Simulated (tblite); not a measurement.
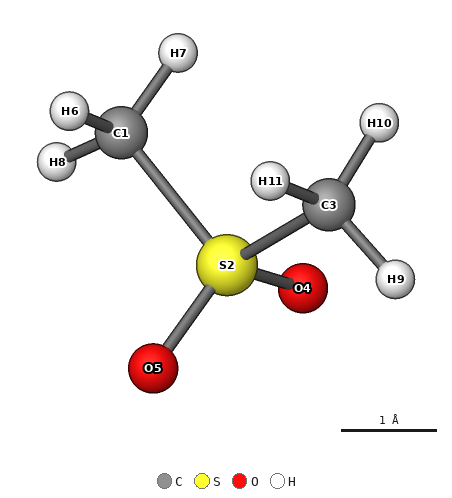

Fig. 1: The structure as given in the input (ball-and-stick view, seen at a tilt; atoms are numbered from 1 in the order of the input). Bond lengths as drawn: C–H 1.08 Å, C–S 1.81 Å and O–S 1.44 Å.

## C2H6O2S: molecular dynamics

- system: C2H6O2S (Dimethyl sulfone), SMILES CS(C)(=O)=O
- method: GFN2-xTB Langevin dynamics, gas phase (tblite 0.8.0)

The run did not end well.

Input file:
```
{"job": {"dt": 1.5, "steps": 8000, "equilibration": 400, "friction": 3.0, "h_mass": 4.0, "temperature": 300, "xc": "GFN2-xTB", "basis": "xTB", "kind": "md"}, "charge": 0, "multiplicity": 1}
C      1.410422    -0.360272    -0.148521
S      0.025156     0.791963     0.065484
C     -1.425875    -0.297460     0.066917
O     -0.043489     1.645650    -1.086699
O      0.136944     1.407989     1.357388
H      1.411823    -1.049144     0.685490
H      1.285094    -0.873906    -1.092288
H      2.323261     0.222229    -0.156188
H     -2.303077     0.324929     0.192926
H     -1.465109    -0.813473    -0.883036
H     -1.333452    -0.987825     0.894672
```

The first line tells a small driver script what to run in tblite; the rest is the geometry in Å.

Hardware: 1 CPU thread, shared host.

Launch command:
```bash
OMP_NUM_THREADS=1 python <driver script> task.json out
```

Output:
```
t/fs     T/K   E - E0/eV
     0.0    251.2    -0.0000
     1.5   8319.0     0.1825
     3.0  30990.0     4.5431
the trajectory blew up at step 2
```

Trajectory as extended XYZ (Å, eV, eV/Å), 3 frames, from step=0 to step=2:
```
11
Properties=species:S:1:pos:R:3:forces:R:3 step=0 time_fs=0.0 energy=-508.50001 temperature=251.2
C     1.4104   -0.3603   -0.1485    0.0000  -0.0010   0.0010
S     0.0252    0.7920    0.0655    0.0000   0.0000   0.0000
C    -1.4259   -0.2975    0.0669    0.0000  -0.0010  -0.0010
O    -0.0435    1.6457   -1.0867   -0.0010   0.0000   0.0000
O     0.1369    1.4080    1.3574    0.0010   0.0000   0.0000
H     1.4118   -1.0491    0.6855    0.0020  -0.0010   0.0020
H     1.2851   -0.8739   -1.0923   -0.0020   0.0020  -0.0010
H     2.3233    0.2222   -0.1562    0.0010   0.0010   0.0000
H    -2.3031    0.3249    0.1929    0.0010   0.0000   0.0000
H    -1.4651   -0.8135   -0.8830   -0.0010  -0.0010  -0.0010
H    -1.3335   -0.9878    0.8947    0.0000   0.0020   0.0000
11
Properties=species:S:1:pos:R:3:forces:R:3 step=1 time_fs=1.5 energy=-508.31753 temperature=8319.0
C     1.4089   -0.3627   -0.1448   -0.7140  -0.0920   0.1140
S     0.0190    0.7850    0.0680    0.0970   0.5410  -0.0830
C    -1.4251   -0.3158    0.0731   -0.2250   2.6270   0.1370
O    -0.0396    1.6547   -1.0808   -0.0750  -0.3390   0.1890
O     0.1291    1.4234    1.3537    0.0090  -0.2570  -0.1430
H     1.4013   -1.0317    0.6874    0.0630  -0.2690   0.4640
H     1.3069   -0.9034   -1.0586   -0.2070  -0.2000  -0.5340
H     2.2923    0.2111   -0.1721    0.8860   0.5830   0.0720
H    -2.2995    0.3242    0.1756    0.0720  -0.1310   0.2190
H    -1.4596   -0.7783   -0.8353   -0.0400  -1.1010  -2.3620
H    -1.3217   -1.0006    0.8253    0.1330  -1.3630   1.9270
11
Properties=species:S:1:pos:R:3:forces:R:3 step=2 time_fs=3.0 energy=-503.95691 temperature=30990.0
C     1.4122   -0.3589   -0.0926   -7.9620  -3.2090  -0.9180
S    -0.0178    0.7658    0.0588    1.0110   2.2540   1.6470
C    -1.4231   -0.3692    0.1088   -2.3300  17.1690  10.8720
O    -0.0226    1.6984   -1.0499   -0.4040  -1.0930   0.0610
O     0.0861    1.4608    1.3530   -0.0670  -1.3050  -1.2930
H     1.3925   -0.9929    0.6873   -0.1140  -1.7170   3.2270
H     1.3953   -1.0210   -0.9135   -0.8400  -0.5290  -1.5950
H     2.1993    0.0889   -0.1831    8.6960   5.6310  -0.5160
H    -2.3162    0.3030    0.0848    0.4150  -0.6270   1.2650
H    -1.4295   -0.6872   -0.6463    0.0140  -8.4160 -21.4030
H    -1.2555   -1.0642    0.6480    1.5800  -8.1580   8.6530
```

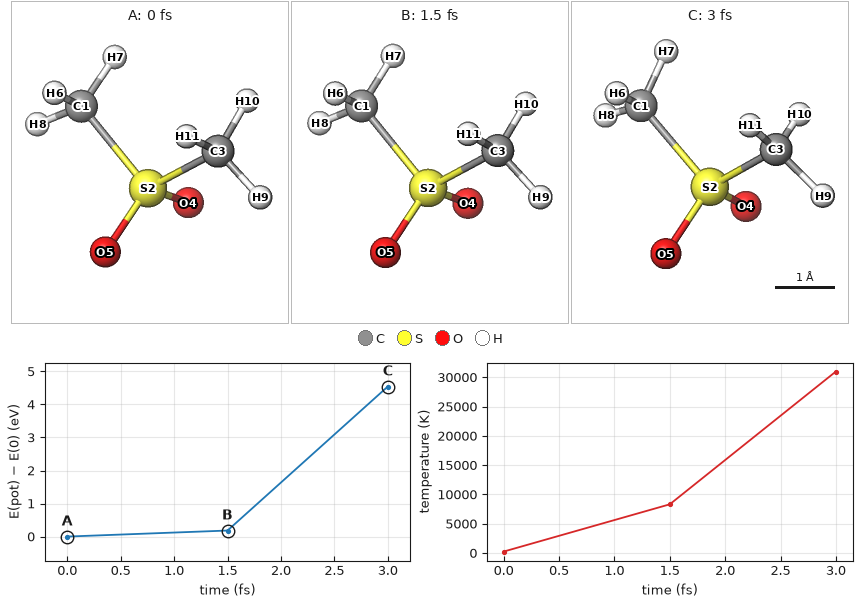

Fig. 2: Frames of the molecular dynamics (ball-and-stick, seen at a tilt) above the curves, on which the letters mark them. The trajectory kept here has 3 frames over 3 fs. The temperature starts at 251 K, ranges from 251 to 30990 K and averages 19654 K over the second half. The potential energy ends 4.543 eV above its first value. After an unweighted best fit of the last frame on the first, the root-mean-square displacement is 0.15 Å, and H10 has moved furthest (0.29 Å).

What the run reported:

```tsv
quantity	value
outcome	ended with an error
trajectory	3 frames kept, 3 fs
peak memory	0.49 GiB
```

What went wrong:

Some settings of this run were drawn to be unusual or wrong. The run ended with an error. Checks after the run noted: the trajectory blew up at step 2.

The tblite run behind this (11 atoms in its input) lasted 0.01 s of wall time on one thread of Intel Xeon at 2.6 GHz. The machine was shared with other jobs.
